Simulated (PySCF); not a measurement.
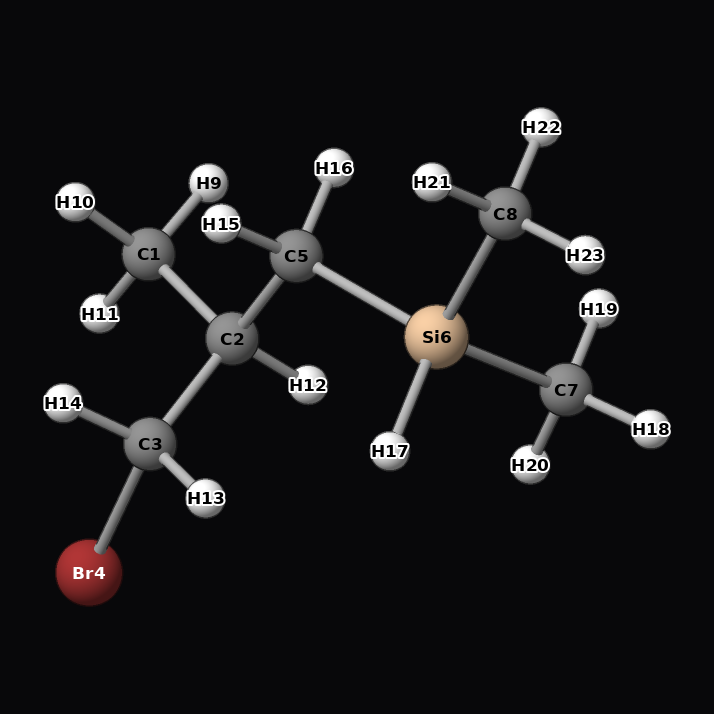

The questions are on ESP-fitted charges. Computed geometry: GFN2-xTB optimisation. No frequency run is at hand to confirm it as a minimum. Method: PBE0/pcSseg-1, gas phase (PySCF 2.14.0).

**Which atom carries the highest charge (most positive or least negative)?**

Si6 (0.95 e).

**And the lowest?**

C3 (−0.86 e).

Give the ESP-fitted charges atom by atom.

```csv
atom,value (e)
C1,−0.52
C2,0.54
C3,−0.86
Br4,−0.07
C5,−0.68
Si6,0.95
C7,−0.80
C8,−0.79
H9,0.12
H10,0.15
H11,0.13
H12,0.02
H13,0.30
H14,0.32
H15,0.15
H16,0.16
H17,−0.22
H18,0.19
H19,0.19
H20,0.18
H21,0.17
H22,0.19
H23,0.18
```

The geometry is semi-empirical. Around Br, Si such bond lengths and angles can be off by a tenth of an ångström or more and by several degrees, and values that hang on the shape move with them.

Timing: the PBE0/pcSseg-1 NMR shielding run behind this (23 atoms in its input) took 77 s (wall time) on one thread of Arm Neoverse V2, with a peak memory of 1.1 GiB. The host was shared with other jobs.
